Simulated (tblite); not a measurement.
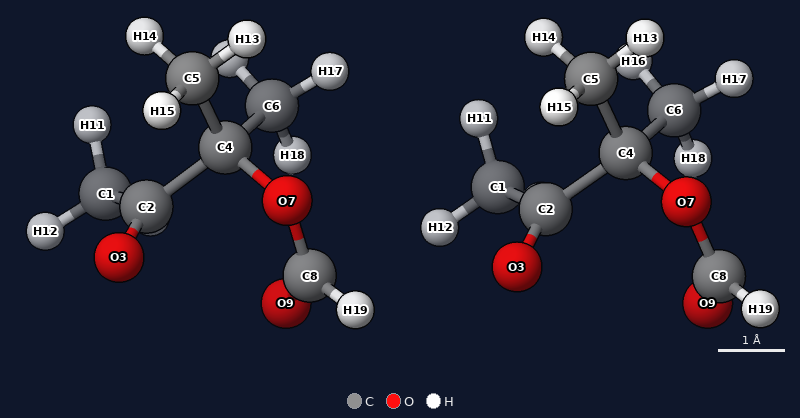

Two geometries of C$_{6}$H$_{10}$O$_{3}$, drawn at one scale. One is the start of a relaxation, the other its converged end. A ball-and-stick model, seen at a tilt.

The calculation used tblite 0.8.0, GFN2-xTB geometry optimisation, gas phase. 

Which one is relaxed?

The left one is the relaxed one. An O atom moves most after the best rigid fit: 0.33 Å. By element the largest moves are O 0.33 Å, H 0.30 Å, C 0.17 Å. Near-neighbour distances that change, for instance: C–O 1.348 → 1.315 Å, C–O 1.230 → 1.203 Å, C–C 1.553 → 1.530 Å, C–C 1.518 → 1.499 Å. Bond angles that change, for instance: C–C–O 111.5° → 107.4°, C–C–O 119.8° → 123.4°, C–C–C 108.1° → 111.5°. The energy falls by 17.2 kJ/mol in 90 geometry steps. The run took 0.45 s on 1 thread of Arm Neoverse V2, on a shared host.
